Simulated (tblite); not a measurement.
**GeF4: polarizability calculation**

GeF4, SMILES [F][Ge]([F])([F])[F], computed with GFN2-xTB, R-SCC (tblite 0.8.0).

The geometry comes from this level: GFN2-xTB.

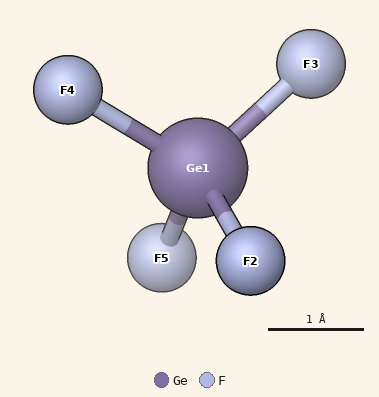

Fig. 1: The input geometry (ball-and-stick view, seen at a tilt; atoms are numbered from 1 in the order of the input). Sticks mark near contacts.

**The input (run.py)**
```python
import json
import numpy as np
from tblite.interface import Calculator
from tblite.library import ffi
from tblite.interface import symbols_to_numbers

symbols = list(map(str, np.loadtxt("molecule.xyz", skiprows=2, usecols=0, dtype=str, ndmin=1)))
numbers = np.array(symbols_to_numbers(symbols))
positions = np.loadtxt("molecule.xyz", skiprows=2, usecols=(1, 2, 3), ndmin=2) / 0.529177210903

def dipole(field):
    tb = Calculator("GFN2-xTB", numbers, positions, charge=0, uhf=0)
    tb.set("verbosity", 0)
    tb.set("accuracy", 0.01)
    tb.add("electric-field", ffi.new("double[3]", list(field)))
    return tb.singlepoint()

F = 0.001  # field step, atomic units
wfn = dipole([0.0, 0.0, 0.0])
alpha = np.array([(dipole(F * v).get('dipole') - dipole(-F * v).get('dipole')) / (2 * F) for v in np.eye(3)])
print(f"E = {wfn.get('energy'):.8f} Eh")
print("polarizability tensor (bohr^3)")
for row in alpha:
    print("".join(f"{v:12.4f}" for v in row))
w = np.linalg.eigvalsh((alpha + alpha.T) / 2)
print("principal values", np.round(w, 3), " isotropic %.3f" % w.mean())
out = {k: np.asarray(wfn.get(k)).tolist() for k in ("energy", "gradient", "charges", "dipole", "orbital-energies", "orbital-occupations")}
out.update(symbols=symbols, positions=(positions * 0.529177210903).tolist(), alpha=alpha.tolist())
json.dump(out, open("results.json", "w"))
```

**File molecule.xyz**
```
5

Ge    -0.000360     0.000060    -0.000580
F      0.013510    -0.019010     1.672980
F      1.573590     0.010840    -0.564480
F     -0.797040     1.368400    -0.540580
F     -0.789710    -1.360290    -0.567350
```

Machine: 1 thread of Intel Xeon @ 2.50GHz (Skylake/Cascade Lake), 189 GiB of memory available, shared host.

Launch command:
```bash
python run.py
```

**Output**
```
E = -20.99579544 Eh
polarizability tensor (bohr^3)
     14.2540     -0.0060      0.0318
     -0.0060     14.2390     -0.0172
      0.0317     -0.0172     14.2638
principal values [14.223 14.238 14.296]  isotropic 14.252
```

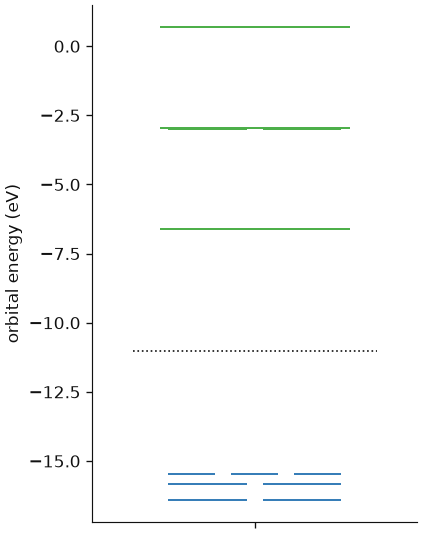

Fig. 2: Orbital energies near the frontier; the dotted line parts filled from empty levels, and levels within 0.02 eV of each other stand side by side. Highest filled −15.45 eV, lowest empty −6.62 eV, 8.83 eV apart.

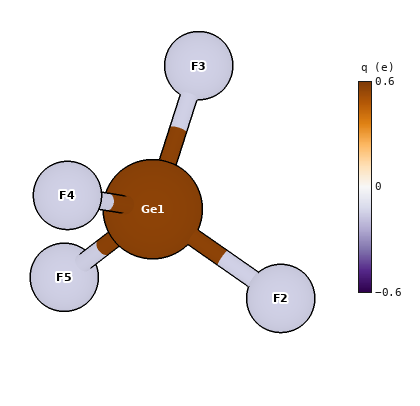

Fig. 3: Mulliken charges, as the colour of each atom (ball-and-stick view, seen at a tilt; atoms are numbered from 1 in the order of the input). By element: Ge +0.57 and F −0.14 e.

**Key numbers**

| quantity | value |
| --- | --- |
| outcome | converged |
| total energy | −20.995795 hartree |
| basis functions | 25 |
| largest force | 0.032 eV/Å |
| HOMO | −15.45 eV |
| LUMO | −6.62 eV |
| dipole moment | 0.01 D |
| peak memory | 0.068 GiB |

Run time: the tblite run behind this (5 atoms in its input) took 0.36 s on one thread of Intel Xeon at 2.5 GHz (Skylake/Cascade Lake). The machine was shared, so the time is rough.
